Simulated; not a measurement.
# Al5GaP6: properties of a relaxed candidate

Aim: for this structure of Al5GaP6, get its elastic tensor, locate the band edges and the effective masses and see how the gap depends on the level of theory.

Computed with an electronic-structure code (DFT PBE, scalar-relativistic, plane waves, PAW, unless a step names another level, unless a step's input says otherwise).

1 further run of the same task is left out (set aside as unsound or not needed). Runs told in other sessions of the task aren't counted.

## (1) The system as given

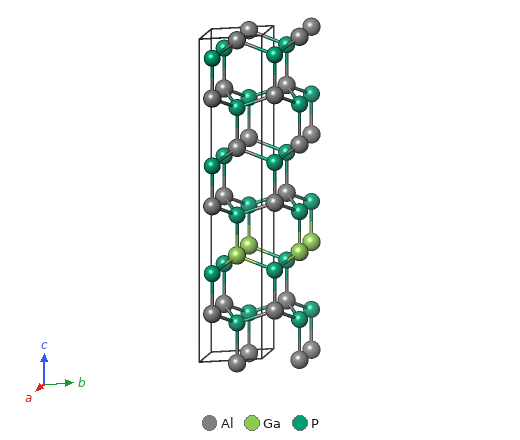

Start, viewed slightly off an axis; aluminium grey, gallium green, phosphorus teal. 2×2×1 cells are drawn. Atoms on the faces are drawn again on the opposite ones.

Coordinates:

```cif
data_structure
_symmetry_space_group_name_H-M 'P 1'
_symmetry_Int_Tables_number 1
_cell_length_a 3.8862
_cell_length_b 3.8862
_cell_length_c 19.1566
_cell_angle_alpha 90.000
_cell_angle_beta 90.000
_cell_angle_gamma 120.000
_cell_volume 250.55
loop_
_atom_site_label
_atom_site_type_symbol
_atom_site_fract_x
_atom_site_fract_y
_atom_site_fract_z
_atom_site_occupancy
Al1 Al 0.66667 0.33333 0.16627 1
Al2 Al 0.66667 0.33333 0.49993 1
Al3 Al 0.66667 0.33333 0.83319 1
Al4 Al 0.33333 0.66667 0.99979 1
Al5 Al 0.33333 0.66667 0.66658 1
Ga1 Ga 0.33333 0.66667 0.33352 1
P1 P 0.66667 0.33333 0.29117 1
P2 P 0.66667 0.33333 0.62485 1
P3 P 0.66667 0.33333 0.95805 1
P4 P 0.33333 0.66667 0.12466 1
P5 P 0.33333 0.66667 0.45852 1
P6 P 0.33333 0.66667 0.79146 1
```

It is the end of an earlier relaxation with the same method, from a generated guess; it needn't be the stable form of this composition. At a tolerance of 0.02 Å it has space group P3m1 (No. 156); it has 20.88 Å³/atom, an uncorrected energy of -0.59 eV/atom over the elements and, on its mesh, gap 1.71 eV.

## (2) Strained cells: the elastic tensor

Contents of input.yaml:

```yaml
crystal:
  lattice:
    - [3.8867921267, -2.89e-08, 0.0]
    - [-1.9433960383, 3.3660607354, 0.0]
    - [0.0, 0.0, 19.1558487179]
  atoms:
    - { symbol: Al, position: [0.6666666667, 0.3333333333, 0.1662664011] }
    - { symbol: Al, position: [0.6666666667, 0.3333333333, 0.499919944] }
    - { symbol: Al, position: [0.6666666667, 0.3333333333, 0.8331794527] }
    - { symbol: Al, position: [0.3333333333, 0.6666666667, 0.9997884118] }
    - { symbol: Al, position: [0.3333333333, 0.6666666667, 0.6665761357] }
    - { symbol: Ga, position: [0.3333333333, 0.6666666667, 0.3335099184] }
    - { symbol: P, position: [0.6666666667, 0.3333333333, 0.2911816386] }
    - { symbol: P, position: [0.6666666667, 0.3333333333, 0.6248528563] }
    - { symbol: P, position: [0.6666666667, 0.3333333333, 0.9580643388] }
    - { symbol: P, position: [0.3333333333, 0.6666666667, 0.1246657805] }
    - { symbol: P, position: [0.3333333333, 0.6666666667, 0.4585311836] }
    - { symbol: P, position: [0.3333333333, 0.6666666667, 0.7914629385] }
basis:
  ecutwfc: 420
kpoints:
  mp_grid: { grid: [12, 12, 2] }
hamiltonian:
  xc: pbe
scf:
  occupations: { method: fixed }
output:
  forces: true
  stress: true
  eigenvalues: true
  polarization: {}
elastic:
  mode: relaxed_ion
  stencil: two_point
```

Launch:

```console
$ dft run input.yaml --threads 4 --pin off --max-ram 8192MiB --backend cpu --events-out ev --progress --plain --runs-dir out
```

Log:

```text
Warning: RAYON_NUM_THREADS=4 ignored (pool sized by the plan → 4); use --threads N
Engine: dft, x86_64-unknown-linux-gnu
Pseudopotentials: kind: paw
Pseudopotential: Al, paw, valence charge 3, recommended cutoff 420 eV (normal), Al.paw
Pseudopotential: Ga, paw, valence charge 13, recommended cutoff 420 eV (normal), Ga.paw
Pseudopotential: P, paw, valence charge 5, recommended cutoff 420 eV (normal), P.paw
Functional definition: PBE
  parameter kappa = 0.804
  parameter beta = 0.06672455060314922
  exchange = pbe_x(kappa = kappa, mu = beta*pi^2/3)
  correlation = pbe_c(beta = beta)
Crystal: 12 atoms, lattice volume = 250.619 Å³
Basis set: ecut = 420 eV, 4961 PW (Γ), exchange–correlation on 54×54×270 points (8 copies of the dense FFT grid, shifted against one another)
Bands: 41, of which v1, the nominal top of the filled ones, is band 29 counted from 1 (28 counted from 0)
Symmetry: 6 space group operations
Space group: P3m1 (ITA 156), of the structure as read, at distance tolerance 6.3e-5 Å
k-points: 38 of 288 (time reversal used)
Non-local potential: Al, projectors of the file, l = 0: 2, l = 1: 2, l = 2: 1
Non-local potential: Ga, projectors of the file, l = 0: 2, l = 1: 2, l = 2: 3, l = 3: 1
Non-local potential: P, projectors of the file, l = 0: 2, l = 1: 2, l = 2: 2
PAW form: soft (Blöchl's): semilocal exchange-correlation on the pseudo side does not see the compensation charge
PAW one-centre angular grid: Al, 110 points (default); XC on 64 Gauss nodes
PAW one-centre angular grid: Ga, 590 points (default); XC on 64 Gauss nodes
PAW one-centre angular grid: P, 110 points (default); XC on 64 Gauss nodes
Initial density: superposition of atomic densities (neutral atoms: chi_scale 0, normalization atom), corrected by the library's trained network
Initial wavefunctions: pseudopotential atomic-orbital guess
Functional: x = pbe(κ = 0.804, μ = 0.2195149727645171), c = pbe(β = 0.06672455060314922)
SCF iter   1: F=—  HF=-11011.715297 eV  |F-HF|=—  |Δ(HF+E_count)|=         —  Δρ=1.22e-3  dr2=7.66e-3  ethr=1.77e-3  ⟨swp⟩=6.4  Hψ=6748  notcnv=0  defer=359
preconditioner: auto → Resta (q_TF=auto, 2.138 Å⁻¹)  ε∞=4.1  [insulator: Δε(μ)=1.700 eV  Ē_g=10.109 eV  n_scr=54 (ndim 8)  ℏωp=17.9 eV  f_vac=0.000  ε∞_Penn≈4.1]
SCF iter   2: F=—  HF=-11011.713747 eV  |F-HF|=—  |Δ(HF+E_count)|=   1.55e-3  Δρ=5.44e-4  dr2=1.12e-3  ethr=1.32e-5  ⟨swp⟩=3.3  Hψ=2940  notcnv=0  defer=380
SCF iter   3: F=—  HF=-11011.713995 eV  |F-HF|=—  |Δ(HF+E_count)|=   2.48e-4  Δρ=1.80e-4  dr2=1.43e-4  ethr=1.93e-6  ⟨swp⟩=2.2  Hψ=2261  notcnv=0  defer=380
SCF iter   4: F=—  HF=-11011.714053 eV  |F-HF|=—  |Δ(HF+E_count)|=   5.79e-5  Δρ=7.40e-5  dr2=2.04e-5  ethr=2.46e-7  ⟨swp⟩=2.0  Hψ=2445  notcnv=0  defer=380
SCF iter   5: F=—  HF=-11011.713944 eV  |F-HF|=—  |Δ(HF+E_count)|=   1.10e-4  Δρ=2.99e-5  dr2=1.84e-6  ethr=3.52e-8  ⟨swp⟩=2.0  Hψ=2445  notcnv=0  defer=380
SCF iter   6: F=—  HF=-11011.713979 eV  |F-HF|=—  |Δ(HF+E_count)|=   3.58e-5  Δρ=9.96e-6  dr2=2.59e-7  ethr=3.18e-9  ⟨swp⟩=2.0  Hψ=2508  notcnv=0  defer=380
SCF iter   7: F=—  HF=-11011.713980 eV  |F-HF|=—  |Δ(HF+E_count)|=   3.07e-7  Δρ=2.55e-6  dr2=3.32e-8  ethr=4.47e-10  ⟨swp⟩=2.0  Hψ=2445  notcnv=0  defer=380
SCF iter   8: F=—  HF=-11011.713980 eV  |F-HF|=—  |Δ(HF+E_count)|=   3.51e-8  Δρ=7.49e-7  dr2=2.52e-9  ethr=5.72e-11  ⟨swp⟩=2.1  Hψ=2169  notcnv=0  defer=380
SCF iter   9: F=—  HF=-11011.713980 eV  |F-HF|=—  |Δ(HF+E_count)|=   3.74e-9  Δρ=2.40e-7  dr2=2.43e-10  ethr=4.35e-12  ⟨swp⟩=2.0  Hψ=2260  notcnv=0  defer=380
SCF iter  10: F=—  HF=-11011.713980 eV  |F-HF|=—  |Δ(HF+E_count)|=  4.29e-10  Δρ=6.39e-8  dr2=2.22e-11  ethr=4.19e-13 (applied; sched 1.00e-12)  ⟨swp⟩=2.1  Hψ=2320  notcnv=0  defer=380
SCF iter  11: F=—  HF=-11011.713980 eV  |F-HF|=—  |Δ(HF+E_count)|=  1.64e-11  Δρ=2.02e-8  dr2=2.87e-12  ethr=3.84e-14 (applied; sched 1.00e-12)  ⟨swp⟩=2.4  Hψ=2558  notcnv=0  defer=380
SCF iter  12: F=—  HF=-11011.713980 eV  |F-HF|=—  |Δ(HF+E_count)|=  1.82e-12  Δρ=5.96e-9  dr2=5.16e-13  ethr=4.95e-15 (applied; sched 1.00e-12)  ⟨swp⟩=2.3  Hψ=2404  notcnv=0  defer=380
SCF iter  13: F=-11011.713980 eV  HF=-11011.713980 eV  |F-HF|=1.82e-12  |Δ(HF+E_count)|=    0.00e0  Δρ=2.16e-9  dr2=3.75e-14  ethr=1.00e-12  ⟨swp⟩=17.5  Hψ=10749  notcnv=0
SCF 1 converged in 13 iterations: F = -11011.713980 eV  dr2 = 3.75e-14
relax step   1: F+E_penalty+E_count = -11011.71397972 eV  Δ(F+E_penalty+E_count) = +0.000e0 eV  max|allowed force component| = 2.434e-4 eV/Å  Δτ_max = 0.0000 Å  (13 SCF iters, accepted)
Initial density: handed on by an earlier stage of this run
Initial wavefunctions: pseudopotential atomic-orbital guess (no wavefunctions were taken with the density)
iter 1 solved again at ethr=2.37e-7 eV; its pass at ethr=3.10e-3 eV (dr2=1.37e-4 eV) is discarded
SCF iter   1: F=—  HF=-11011.714066 eV  |F-HF|=—  |Δ(HF+E_count)|=         —  Δρ=1.87e-5  dr2=1.02e-5  ethr=2.37e-7  ⟨swp⟩=4.7  Hψ=11329  notcnv=0  defer=380
preconditioner: auto → Resta (q_TF=auto, 2.138 Å⁻¹)  ε∞=4.1  [insulator: Δε(μ)=1.711 eV  Ē_g=10.115 eV  n_scr=54 (ndim 8)  ℏωp=17.9 eV  f_vac=0.000  ε∞_Penn≈4.1]
SCF iter   2: F=—  HF=-11011.713946 eV  |F-HF|=—  |Δ(HF+E_count)|=   1.20e-4  Δρ=5.74e-6  dr2=9.25e-8  ethr=1.76e-8  ⟨swp⟩=2.2  Hψ=1875  notcnv=0  defer=380
SCF iter   3: F=—  HF=-11011.713980 eV  |F-HF|=—  |Δ(HF+E_count)|=   3.37e-5  Δρ=2.54e-6  dr2=1.77e-8  ethr=1.59e-10  ⟨swp⟩=2.2  Hψ=2474  notcnv=0  defer=380
SCF iter   4: F=—  HF=-11011.713980 eV  |F-HF|=—  |Δ(HF+E_count)|=   2.46e-9  Δρ=6.15e-7  dr2=1.18e-9  ethr=3.05e-11  ⟨swp⟩=2.0  Hψ=2443  notcnv=0  defer=380
SCF iter   5: F=—  HF=-11011.713980 eV  |F-HF|=—  |Δ(HF+E_count)|=  9.82e-11  Δρ=3.06e-7  dr2=2.23e-10  ethr=2.04e-12  ⟨swp⟩=2.0  Hψ=2434  notcnv=0  defer=380
SCF iter   6: F=—  HF=-11011.713980 eV  |F-HF|=—  |Δ(HF+E_count)|=    0.00e0  Δρ=1.00e-7  dr2=3.23e-11  ethr=3.84e-13 (applied; sched 1.00e-12)  ⟨swp⟩=2.0  Hψ=2443  notcnv=0  defer=380
SCF iter   7: F=—  HF=-11011.713980 eV  |F-HF|=—  |Δ(HF+E_count)|=  1.27e-11  Δρ=2.53e-8  dr2=2.77e-12  ethr=5.57e-14 (applied; sched 1.00e-12)  ⟨swp⟩=2.0  Hψ=2440  notcnv=0  defer=380
SCF iter   8: F=—  HF=-11011.713980 eV  |F-HF|=—  |Δ(HF+E_count)|=  1.82e-12  Δρ=9.14e-9  dr2=3.99e-13  ethr=4.78e-15 (applied; sched 1.00e-12)  ⟨swp⟩=2.2  Hψ=2366  notcnv=0  defer=380
SCF iter   9: F=-11011.713980 eV  HF=-11011.713980 eV  |F-HF|=1.82e-12  |Δ(HF+E_count)|=  1.82e-12  Δρ=2.17e-9  dr2=4.74e-14  ethr=1.00e-12  ⟨swp⟩=5.0  Hψ=5339  notcnv=0
SCF 2 converged in 9 iterations: F = -11011.713980 eV  dr2 = 4.74e-14
relax step   2: F+E_penalty+E_count = -11011.71397973 eV  Δ(F+E_penalty+E_count) = -7.660e-9 eV  max|allowed force component| = 8.092e-5 eV/Å  Δτ_max = 0.0000 Å  (9 SCF iters, accepted)
Initial wavefunctions: those handed on with the density
iter 1 solved again at ethr=4.12e-11 eV; its pass at ethr=3.10e-3 eV (dr2=2.39e-8 eV) is discarded
SCF iter   1: F=—  HF=-11011.714099 eV  |F-HF|=—  |Δ(HF+E_count)|=         —  Δρ=3.46e-6  dr2=3.50e-8  ethr=4.12e-11  ⟨swp⟩=3.0  Hψ=5987  notcnv=0  defer=378
preconditioner: auto → Resta (q_TF=auto, 2.138 Å⁻¹)  ε∞=4.1  [insulator: Δε(μ)=1.711 eV  Ē_g=10.077 eV  n_scr=54 (ndim 8)  ℏωp=17.9 eV  f_vac=0.000  ε∞_Penn≈4.1]
SCF iter   2: F=—  HF=-11011.713980 eV  |F-HF|=—  |Δ(HF+E_count)|=   1.19e-4  Δρ=1.69e-6  dr2=1.39e-8  ethr=4.12e-11  ⟨swp⟩=4.2  Hψ=3279  notcnv=0  defer=378
SCF iter   3: F=—  HF=-11011.713980 eV  |F-HF|=—  |Δ(HF+E_count)|=   1.40e-9  Δρ=1.14e-6  dr2=4.94e-9  ethr=2.40e-11  ⟨swp⟩=1.0  Hψ=1348  notcnv=0  defer=378
SCF iter   4: F=—  HF=-11011.713980 eV  |F-HF|=—  |Δ(HF+E_count)|=  3.73e-10  Δρ=6.77e-7  dr2=1.25e-9  ethr=8.52e-12  ⟨swp⟩=2.0  Hψ=1710  notcnv=0  defer=378
SCF iter   5: F=—  HF=-11011.713980 eV  |F-HF|=—  |Δ(HF+E_count)|=  2.36e-11  Δρ=3.91e-7  dr2=5.09e-10  ethr=2.16e-12  ⟨swp⟩=1.2  Hψ=1359  notcnv=0  defer=378
SCF iter   6: F=—  HF=-11011.713980 eV  |F-HF|=—  |Δ(HF+E_count)|=  2.91e-11  Δρ=1.36e-7  dr2=6.06e-11  ethr=8.77e-13 (applied; sched 1.00e-12)  ⟨swp⟩=2.3  Hψ=1869  notcnv=0  defer=378
SCF iter   7: F=—  HF=-11011.713980 eV  |F-HF|=—  |Δ(HF+E_count)|=  3.64e-12  Δρ=8.39e-8  dr2=2.15e-11  ethr=1.05e-13 (applied; sched 1.00e-12)  ⟨swp⟩=1.7  Hψ=1538  notcnv=0  defer=378
SCF iter   8: F=—  HF=-11011.713980 eV  |F-HF|=—  |Δ(HF+E_count)|=    0.00e0  Δρ=4.47e-8  dr2=5.64e-12  ethr=3.71e-14 (applied; sched 1.00e-12)  ⟨swp⟩=1.9  Hψ=1679  notcnv=0  defer=376
SCF iter   9: F=—  HF=-11011.713980 eV  |F-HF|=—  |Δ(HF+E_count)|=    0.00e0  Δρ=2.83e-8  dr2=2.31e-12  ethr=9.73e-15 (applied; sched 1.00e-12)  ⟨swp⟩=1.5  Hψ=1451  notcnv=0  defer=376
SCF iter  10: F=-11011.713980 eV  HF=-11011.713980 eV  |F-HF|=3.64e-12  |Δ(HF+E_count)|=    0.00e0  Δρ=8.74e-10  dr2=2.94e-15  ethr=1.00e-12  ⟨swp⟩=4.1  Hψ=6179  notcnv=0
SCF 3 converged in 10 iterations: F = -11011.713980 eV  dr2 = 2.94e-15
relax step   3: F+E_penalty+E_count = -11011.71397973 eV  Δ(F+E_penalty+E_count) = -6.639e-10 eV  max|allowed force component| = 2.945e-5 eV/Å  Δτ_max = 0.0000 Å  (10 SCF iters, accepted)
[... from here on, the SCF cycles and remarks between the steps are left out ...]
relax step   1: F+E_penalty+E_count = -11011.71342225 eV  Δ(F+E_penalty+E_count) = +0.000e0 eV  max|allowed force component| = 1.536e-2 eV/Å  Δτ_max = 0.0000 Å  (14 SCF iters, accepted)
relax step   2: F+E_penalty+E_count = -11011.71350366 eV  Δ(F+E_penalty+E_count) = -8.142e-5 eV  max|allowed force component| = 5.702e-3 eV/Å  Δτ_max = 0.0012 Å  (10 SCF iters, accepted)
relax step   3: F+E_penalty+E_count = -11011.71351683 eV  Δ(F+E_penalty+E_count) = -1.317e-5 eV  max|allowed force component| = 1.163e-3 eV/Å  Δτ_max = 0.0006 Å  (10 SCF iters, accepted)
relax step   4: F+E_penalty+E_count = -11011.71351714 eV  Δ(F+E_penalty+E_count) = -3.106e-7 eV  max|allowed force component| = 2.646e-4 eV/Å  Δτ_max = 0.0002 Å  (9 SCF iters, accepted)
relax step   5: F+E_penalty+E_count = -11011.71351716 eV  Δ(F+E_penalty+E_count) = -1.796e-8 eV  max|allowed force component| = 2.182e-5 eV/Å  Δτ_max = 0.0001 Å  (9 SCF iters, accepted)
relax step   1: F+E_penalty+E_count = -11011.71341686 eV  Δ(F+E_penalty+E_count) = +0.000e0 eV  max|allowed force component| = 1.509e-2 eV/Å  Δτ_max = 0.0000 Å  (14 SCF iters, accepted)
relax step   2: F+E_penalty+E_count = -11011.71349616 eV  Δ(F+E_penalty+E_count) = -7.930e-5 eV  max|allowed force component| = 5.571e-3 eV/Å  Δτ_max = 0.0012 Å  (10 SCF iters, accepted)
relax step   3: F+E_penalty+E_count = -11011.71350859 eV  Δ(F+E_penalty+E_count) = -1.243e-5 eV  max|allowed force component| = 1.447e-3 eV/Å  Δτ_max = 0.0005 Å  (10 SCF iters, accepted)
relax step   4: F+E_penalty+E_count = -11011.71350909 eV  Δ(F+E_penalty+E_count) = -4.975e-7 eV  max|allowed force component| = 3.389e-4 eV/Å  Δτ_max = 0.0003 Å  (9 SCF iters, accepted)
relax step   5: F+E_penalty+E_count = -11011.71350912 eV  Δ(F+E_penalty+E_count) = -2.713e-8 eV  max|allowed force component| = 3.354e-5 eV/Å  Δτ_max = 0.0001 Å  (9 SCF iters, accepted)
relax step   1: F+E_penalty+E_count = -11011.71336797 eV  Δ(F+E_penalty+E_count) = +0.000e0 eV  max|allowed force component| = 1.781e-2 eV/Å  Δτ_max = 0.0000 Å  (13 SCF iters, accepted)
relax step   2: F+E_penalty+E_count = -11011.71344597 eV  Δ(F+E_penalty+E_count) = -7.800e-5 eV  max|allowed force component| = 6.703e-3 eV/Å  Δτ_max = 0.0007 Å  (10 SCF iters, accepted)
relax step   3: F+E_penalty+E_count = -11011.71345970 eV  Δ(F+E_penalty+E_count) = -1.373e-5 eV  max|allowed force component| = 4.038e-4 eV/Å  Δτ_max = 0.0004 Å  (10 SCF iters, accepted)
relax step   4: F+E_penalty+E_count = -11011.71345971 eV  Δ(F+E_penalty+E_count) = -9.779e-9 eV  max|allowed force component| = 1.574e-4 eV/Å  Δτ_max = 0.0001 Å  (9 SCF iters, accepted)
relax step   5: F+E_penalty+E_count = -11011.71345972 eV  Δ(F+E_penalty+E_count) = -4.013e-9 eV  max|allowed force component| = 8.713e-6 eV/Å  Δτ_max = 0.0000 Å  (10 SCF iters, accepted)
relax step   1: F+E_penalty+E_count = -11011.71336140 eV  Δ(F+E_penalty+E_count) = +0.000e0 eV  max|allowed force component| = 1.713e-2 eV/Å  Δτ_max = 0.0000 Å  (13 SCF iters, accepted)
relax step   2: F+E_penalty+E_count = -11011.71343540 eV  Δ(F+E_penalty+E_count) = -7.400e-5 eV  max|allowed force component| = 6.440e-3 eV/Å  Δτ_max = 0.0007 Å  (10 SCF iters, accepted)
relax step   3: F+E_penalty+E_count = -11011.71344824 eV  Δ(F+E_penalty+E_count) = -1.285e-5 eV  max|allowed force component| = 4.318e-4 eV/Å  Δτ_max = 0.0004 Å  (10 SCF iters, accepted)
relax step   4: F+E_penalty+E_count = -11011.71344825 eV  Δ(F+E_penalty+E_count) = -9.339e-9 eV  max|allowed force component| = 1.538e-4 eV/Å  Δτ_max = 0.0001 Å  (9 SCF iters, accepted)
relax step   5: F+E_penalty+E_count = -11011.71344825 eV  Δ(F+E_penalty+E_count) = -3.452e-9 eV  max|allowed force component| = 6.731e-6 eV/Å  Δτ_max = 0.0000 Å  (10 SCF iters, accepted)
relax step   1: F+E_penalty+E_count = -11011.71383118 eV  Δ(F+E_penalty+E_count) = +0.000e0 eV  max|allowed force component| = 1.019e-2 eV/Å  Δτ_max = 0.0000 Å  (11 SCF iters, accepted)
relax step   2: F+E_penalty+E_count = -11011.71385740 eV  Δ(F+E_penalty+E_count) = -2.621e-5 eV  max|allowed force component| = 3.844e-3 eV/Å  Δτ_max = 0.0005 Å  (9 SCF iters, accepted)
relax step   3: F+E_penalty+E_count = -11011.71386185 eV  Δ(F+E_penalty+E_count) = -4.451e-6 eV  max|allowed force component| = 6.408e-5 eV/Å  Δτ_max = 0.0003 Å  (9 SCF iters, accepted)
relax step   4: F+E_penalty+E_count = -11011.71386185 eV  Δ(F+E_penalty+E_count) = -6.075e-10 eV  max|allowed force component| = 1.964e-5 eV/Å  Δτ_max = 0.0000 Å  (10 SCF iters, accepted)
relax step   1: F+E_penalty+E_count = -11011.71383112 eV  Δ(F+E_penalty+E_count) = +0.000e0 eV  max|allowed force component| = 1.012e-2 eV/Å  Δτ_max = 0.0000 Å  (11 SCF iters, accepted)
relax step   2: F+E_penalty+E_count = -11011.71385734 eV  Δ(F+E_penalty+E_count) = -2.622e-5 eV  max|allowed force component| = 3.856e-3 eV/Å  Δτ_max = 0.0005 Å  (9 SCF iters, accepted)
SCF iter   1: F=—  HF=-11011.713945 eV  |F-HF|=—  |Δ(HF+E_count)|=         —  Δρ=1.95e-5  dr2=7.37e-7  ethr=1.17e-8  ⟨swp⟩=4.0  Hψ=14446  notcnv=0  defer=1457
SCF iter   2: F=—  HF=-11011.713862 eV  |F-HF|=—  |Δ(HF+E_count)|=   8.27e-5  Δρ=1.01e-5  dr2=2.04e-7  ethr=1.27e-9  ⟨swp⟩=2.7  Hψ=11828  notcnv=0  defer=1439
SCF iter   3: F=—  HF=-11011.713862 eV  |F-HF|=—  |Δ(HF+E_count)|=   2.42e-8  Δρ=2.08e-6  dr2=2.46e-8  ethr=3.51e-10  ⟨swp⟩=2.9  Hψ=10795  notcnv=0  defer=1439
SCF iter   4: F=—  HF=-11011.713862 eV  |F-HF|=—  |Δ(HF+E_count)|=   2.16e-9  Δρ=8.44e-7  dr2=2.22e-9  ethr=4.25e-11  ⟨swp⟩=2.2  Hψ=6994  notcnv=0  defer=1439
SCF iter   5: F=—  HF=-11011.713862 eV  |F-HF|=—  |Δ(HF+E_count)|=  3.53e-10  Δρ=2.57e-7  dr2=5.89e-10  ethr=3.83e-12  ⟨swp⟩=2.4  Hψ=8743  notcnv=0  defer=1439
SCF iter   6: F=—  HF=-11011.713862 eV  |F-HF|=—  |Δ(HF+E_count)|=  2.73e-11  Δρ=7.78e-8  dr2=3.99e-11  ethr=1.02e-12  ⟨swp⟩=2.9  Hψ=10015  notcnv=0  defer=1439
SCF iter   7: F=—  HF=-11011.713862 eV  |F-HF|=—  |Δ(HF+E_count)|=  1.46e-11  Δρ=3.01e-8  dr2=3.83e-12  ethr=6.87e-14 (applied; sched 1.00e-12)  ⟨swp⟩=2.0  Hψ=9598  notcnv=0  defer=1435
SCF iter   8: F=—  HF=-11011.713862 eV  |F-HF|=—  |Δ(HF+E_count)|=  1.82e-12  Δρ=1.38e-8  dr2=7.07e-13  ethr=6.61e-15 (applied; sched 1.00e-12)  ⟨swp⟩=2.0  Hψ=9598  notcnv=0  defer=1429
SCF iter   9: F=-11011.713862 eV  HF=-11011.713862 eV  |F-HF|=3.64e-12  |Δ(HF+E_count)|=  1.82e-12  Δρ=3.61e-9  dr2=5.96e-14  ethr=1.00e-12  ⟨swp⟩=3.5  Hψ=23477  notcnv=0
SCF 36 converged in 9 iterations: F = -11011.713862 eV  dr2 = 5.96e-14
relax step   3: F+E_penalty+E_count = -11011.71386180 eV  Δ(F+E_penalty+E_count) = -4.454e-6 eV  max|allowed force component| = 5.093e-5 eV/Å  Δτ_max = 0.0003 Å  (9 SCF iters, accepted)
Step cancelled. What follows is not a result of the run: it is the report of the last solve that finished, which converged after 9 SCF iterations.
Free energy (F): -11011.713862 eV
Harris-Foulkes:  -11011.713862 eV  (|F-HF|=3.64e-12)
Internal energy: -11011.713862 eV  (E = F + TS)
E sigma→0 (E₀):  -11011.713862 eV
Fermi energy:    5.262936 eV
--- Per-component energies (eV) ---
  E_band       = -59.432921
  E_kinetic    = 651.043166
  E_local      = -4471.284360  (includes V_loc(G=0)·N_el)
  E_nonlocal   = 681.110023
  E_hartree    = 2061.396120
  E_xc         = -636.602625
  E_vxc        = -566.901695  (∫ρ·V_xc dr)
  E_paw        = -7742.918297  (= ΣΔE_a)
  E_vpaw       = -476.192195  (= ΣTr[D̂ρ^β])
  E_aug_tail   = -0.000101  (compensation charges beyond the density's cutoff)
  E_ewald      = -1554.457788
  E_smearing   = -0.000000  (= −TS)
  E_closure    = 0.000000  (closes the sum)
  Σ components = -11011.713862   (vs F -11011.713862, Δ=0.00e0)
--- Forces (eV/Å), atoms counted from 1 ---
  atom   1  Al    -0.00000000    -0.00001881     0.00000446
  atom   2  Al     0.00000000    -0.00005091     0.00000958
  atom   3  Al    -0.00000000    -0.00001409    -0.00000189
  atom   4  Al     0.00000000    -0.00001648    -0.00000262
  atom   5  Al     0.00000000    -0.00001672    -0.00000274
  atom   6  Ga     0.00000000     0.00001093    -0.00001536
  atom   7  P     -0.00000000     0.00000833     0.00000048
  atom   8  P     -0.00000000     0.00001224    -0.00000196
  atom   9  P     -0.00000000     0.00001907    -0.00000107
  atom  10  P      0.00000000     0.00002169     0.00000142
  atom  11  P      0.00000000     0.00003382    -0.00000877
  atom  12  P      0.00000000     0.00001120    -0.00000031
  max |Σ_I F_I| component: 1.88e-5 eV/Å
End of that report.
Error: SIGTERM received: cancelled by the caller after 3 completed ionic steps
```

It took 24 min on 4 threads of Intel Xeon Platinum 8259CL at 2.50GHz (Skylake/Cascade Lake), shared host.

It was stopped at the time limit.

(Continued in part 2 of 3.)
